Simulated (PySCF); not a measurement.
C$_{5}$H$_{11}$NO$_{2}$Si$_{2}$ (SMILES C[SiH2]Cc1nocc1O[SiH3])

The calculation's input:

```
{"job": {"kind": "nmr", "xc": "PBE0", "basis": "pcSseg-1"}, "charge": 0, "multiplicity": 1}
C      3.028654     0.184723    -0.561830
Si     1.782830     1.278418     0.355035
C      0.845335     0.181531     1.619374
C      0.085493    -0.855577     0.906205
N      0.482888    -2.090945     0.762232
O     -0.438825    -2.746835     0.009980
C     -1.424256    -1.895083    -0.317364
C     -1.155422    -0.669840     0.215822
O     -1.834265     0.481662     0.155582
Si    -3.234529     0.867928    -0.581958
H      3.811864    -0.162761     0.106144
H      2.545529    -0.696097    -0.976411
H      3.504822     0.720325    -1.377648
H      2.451544     2.341476     1.115000
H      0.822543     1.873861    -0.581532
H      1.545886    -0.292088     2.303776
H      0.154671     0.798724     2.191797
H     -2.231742    -2.270628    -0.911462
H     -4.333098     0.058753    -0.050966
H     -3.287244     2.269254    -0.203394
H     -3.131596     0.640143    -2.024148
```

Command:

```sh
OMP_NUM_THREADS=1 python probes_run.py task.json out
```

Geometry: GFN2-xTB.

All numbers below come from PySCF 2.14.0, PBE0/pcSseg-1, SCF density, gas phase, non-relativistic.

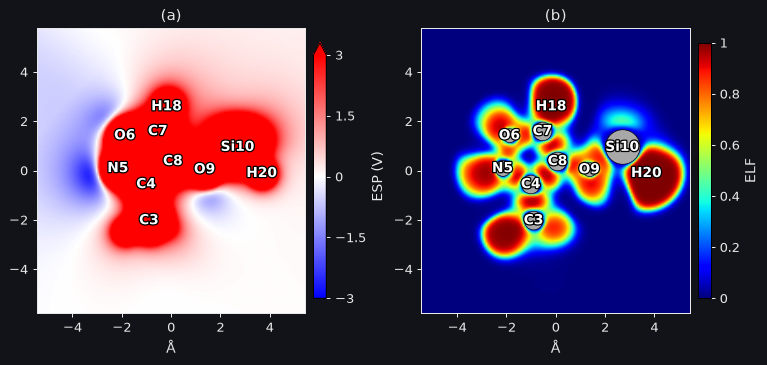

Figure 1. (a) molecular electrostatic potential; (b) electron localisation function on the plane of atoms O6, C7 and C8. Grey discs cover the atomic cores in the ELF map.

Q: What do the fields say about this system?

A: Atoms in the plane: C, N, O, Si and H.
C–N (1.31 Å): the ELF peaks at about 0.90 between the atoms; a covalent bond.
C–O (1.34 Å): the ELF peaks at about 0.90 between the atoms (a polar covalent bond).
N–O (1.36 Å): the ELF peaks at about 0.85 between the atoms; a covalent bond.
C–C (1.36 Å): the ELF peaks at about 0.95 between the atoms, as expected for a covalent bond.
Si–O (1.63 Å): the ELF peaks at about 0.85 between the atoms, as expected for a shared but strongly polarised pair.
The ELF also peaks beside O9, N5 and O6, away from the bonds: lone-pair regions.
In this plane, outside the dense part of the molecule, the potential is most negative (−2.5 V) near N5.

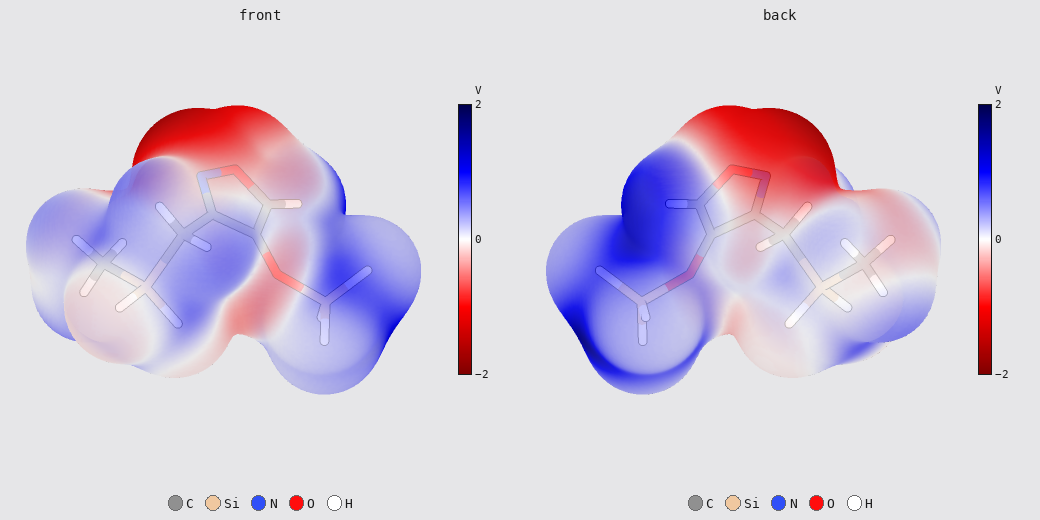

Figure 2. The electrostatic potential painted on the density surface at 0.001 e/bohr³, seen from the front and from behind; red is negative and blue positive.

Q: Which sites attract a positive test charge, and which a negative one?

A: A positive charge is drawn to the negative regions and a negative charge to the positive ones. The most negative region (about −1.6 V) lies over N5, the most positive (about +1.5 V) over Si10. N5 is a likely acceptor of a hydrogen bond.

Q: How polar is the molecule by this calculation?

A: Its dipole moment is 3.06 D.

Time and hardware: the PBE0/pcSseg-1 NMR shielding run behind this (21 atoms in its input) took 2.2 min of wall time on one thread of Arm Neoverse N1, with a peak memory of 1.1 GiB. The host was shared, so the time is rough.
